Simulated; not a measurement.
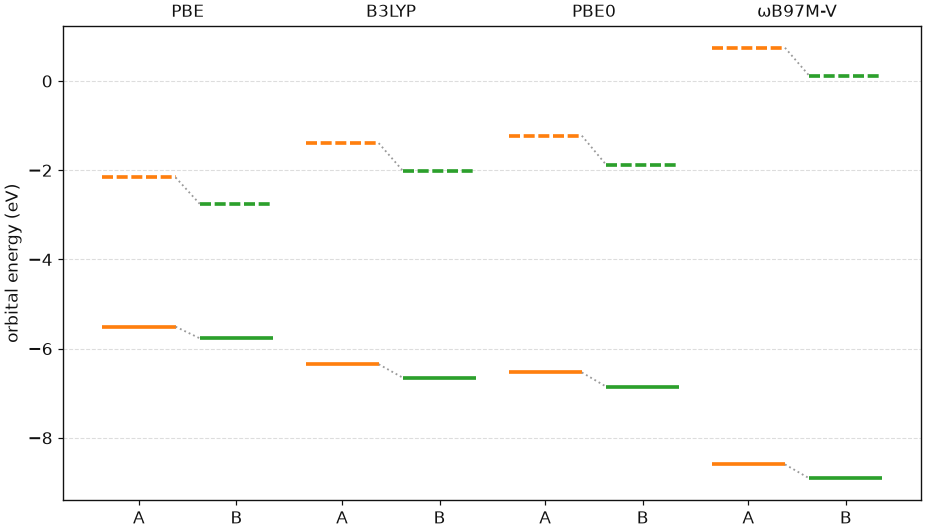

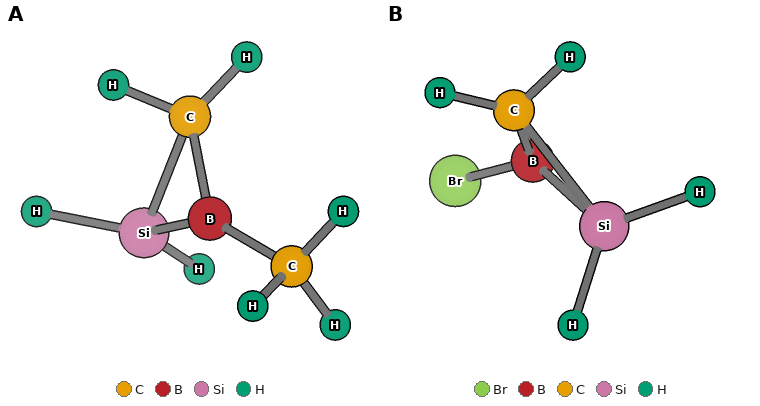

One change: A, C₂H₇BSi (SMILES CB1C[SiH2]1), becomes B, CH₄BBrSi (SMILES BrB1C[SiH2]1). CH₃ on B is replaced by Br. HOMO (solid) and LUMO (dashed) computed in def2-TZVPP at PBE0-D4/def2-TZVP geometries, both minima by their frequencies, gas phase. Empty levels above zero depend strongly on the basis.

What does the change do to HOMO and LUMO?

PBE: the HOMO falls by 0.26 eV, the LUMO falls by 0.60 eV, and the separation goes from 3.35 to 3.01 eV. B3LYP: the HOMO falls by 0.31 eV, the LUMO falls by 0.63 eV, and the separation goes from 4.96 to 4.64 eV. PBE0: the HOMO falls by 0.32 eV, the LUMO falls by 0.65 eV, and the separation goes from 5.31 to 4.97 eV. ωB97M-V: the HOMO falls by 0.31 eV, the LUMO falls by 0.63 eV, and the separation goes from 9.34 to 9.03 eV.

Do the functionals agree on the effect?

They agree on the direction for both levels; the HOMO shift lies between −0.32 and −0.26 eV and the LUMO shift between −0.65 and −0.60 eV, while the separations themselves differ by up to 6.0 eV between functionals.
